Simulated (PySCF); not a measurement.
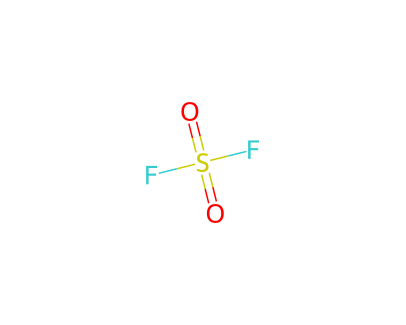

2D structure.

Give its SMILES.

Answer. O=S(=O)(F)F

What is the molecular formula?

Answer. SO2F2.

An optimisation with PBE0/def2-TZVP gave a structure of which point group?

Answer. C2v.

The parts below concern this one geometry. Atoms keep their numbers from picture to picture. The computed structure is the end point of a PBE0/def2-TZVP optimisation.

### Geometry

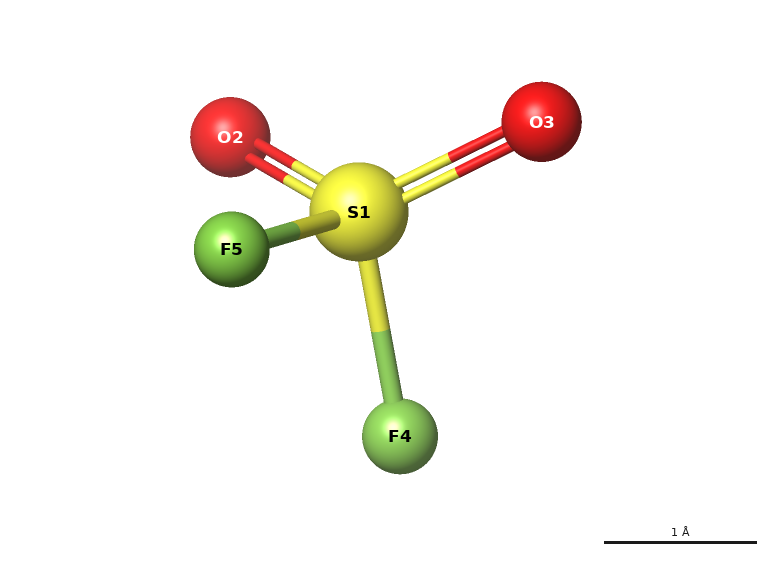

The atoms are numbered.

List the bonds and their lengths.

```
 bond  length (Å)   order
S1–O2       1.404  double
S1–O3       1.404  double
S1–F4       1.539  single
S1–F5       1.539  single
```

### Electronic properties

Properties computed with RKS-based PBE0, S def2-TZVP, O def2-TZVP, F def2-TZVP; non-relativistic; density fitting (PySCF 2.14.0).

Estimate the harmonic zero-point energy.

Answer. 41.8 kJ/mol.

What is the ideal-gas entropy at 298 K (rigid rotor, harmonic)?

Answer. 283.8 J/(mol K).

Give the LUMO energy (Kohn–Sham orbital) at this level.

Answer. 0.42 eV.

Give the mean static polarisability at this level.

Answer. 24.2 bohr³.

### Vibrations

Harmonic vibrations computed with RKS-based PBE0, S def2-TZVP, O def2-TZVP, F def2-TZVP; non-relativistic; density fitting (PySCF 2.14.0) at a stationary point of the same level.

List the wavenumbers.

Answer. 9 modes: 381, 381, 538, 541, 550, 863, 900, 1300, 1539 cm⁻¹.

### Dipole moment

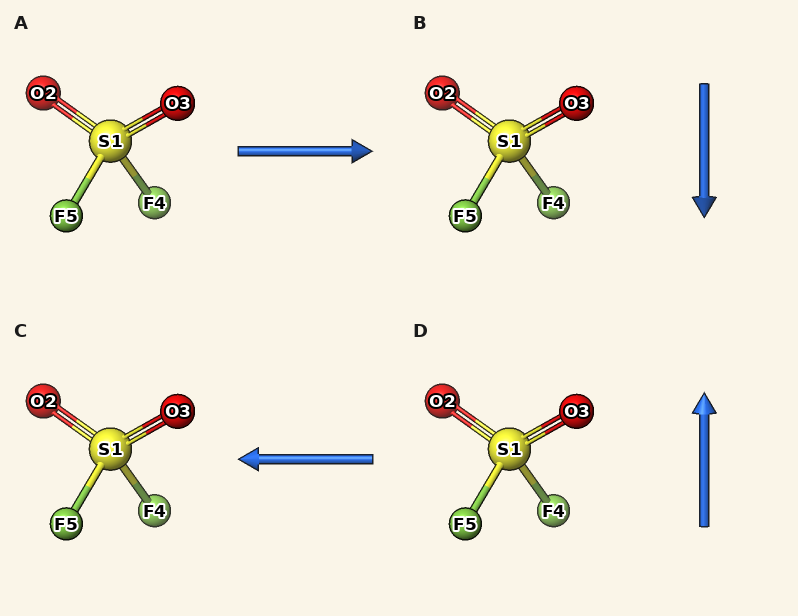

The same molecule four times, each with an arrow. Properties computed with RKS-based PBE0, S def2-TZVP, O def2-TZVP, F def2-TZVP; non-relativistic; density fitting (PySCF 2.14.0).

Which arrow points along the dipole moment, from the negative to the positive end?

Answer. B. The dipole moment is 1.14 D; it points from the side of O2, O3 to the side of F4, F5 (the outermost atoms at the two ends).

### Charges

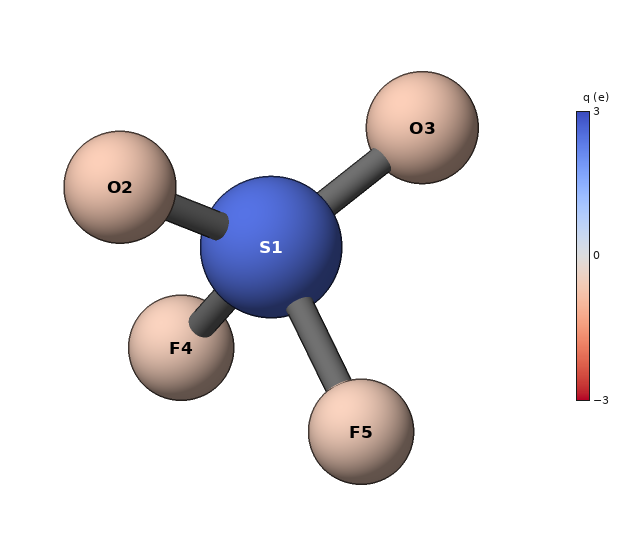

Atoms are coloured by their atomic polar tensor charges. Properties computed with RKS-based PBE0, S def2-TZVP, O def2-TZVP, F def2-TZVP; non-relativistic; density fitting (PySCF 2.14.0).

List the atomic polar tensor charges.

| atom | value (e) |
| --- | --- |
| S1 | 2.52 |
| O2 | −0.68 |
| O3 | −0.68 |
| F4 | −0.58 |
| F5 | −0.58 |

Run time: the PySCF run behind this (5 atoms in its input) needed 56 s on 4 threads of Arm Neoverse V2. The host was shared with other jobs, which can slow a run.
